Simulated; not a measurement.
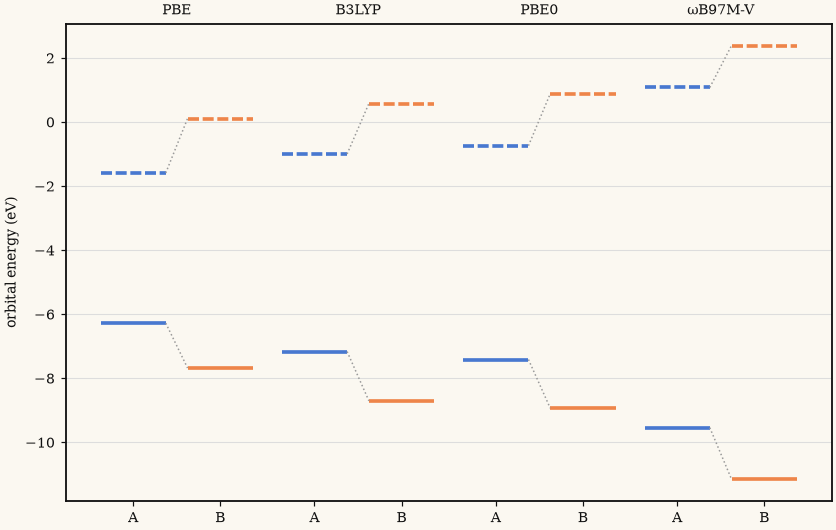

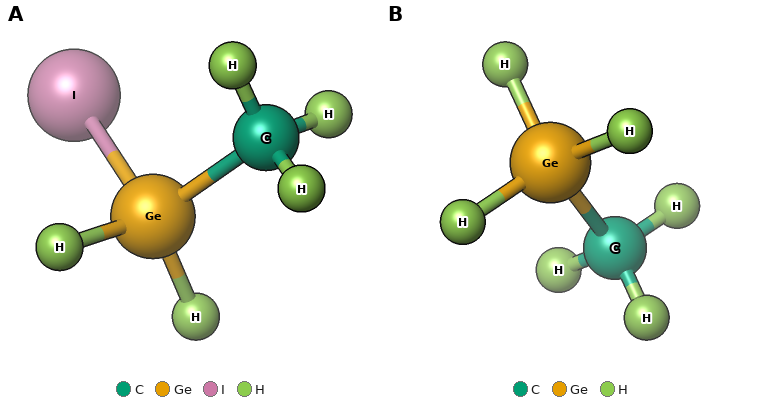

One change: A, CH₅GeI (SMILES [CH3][GeH2][I]), becomes B, CH₆Ge (SMILES [CH3][GeH3]). I on Ge is replaced by H. HOMO (solid) and LUMO (dashed) computed in def2-TZVPP at PBE0-D4/def2-TZVP geometries, both minima by their frequencies, gas phase. Empty levels above zero depend strongly on the basis.

> What does the change do to HOMO and LUMO?

PBE: the HOMO falls by 1.40 eV, the LUMO rises by 1.70 eV, and the separation goes from 4.69 to 7.79 eV. B3LYP: the HOMO falls by 1.54 eV, the LUMO rises by 1.57 eV, and the separation goes from 6.17 to 9.28 eV. PBE0: the HOMO falls by 1.52 eV, the LUMO rises by 1.62 eV, and the separation goes from 6.68 to 9.81 eV. ωB97M-V: the HOMO falls by 1.61 eV, the LUMO rises by 1.31 eV, and the separation goes from 10.62 to 13.54 eV.

> Do the functionals agree on the effect?

They agree on the direction for both levels; the HOMO shift lies between −1.61 and −1.40 eV and the LUMO shift between 1.31 and 1.70 eV, while the separations themselves differ by up to 5.9 eV between functionals.

Known limits of this run: core potentials past krypton; spin-orbit coupling is left out, and with I it can shift these values.
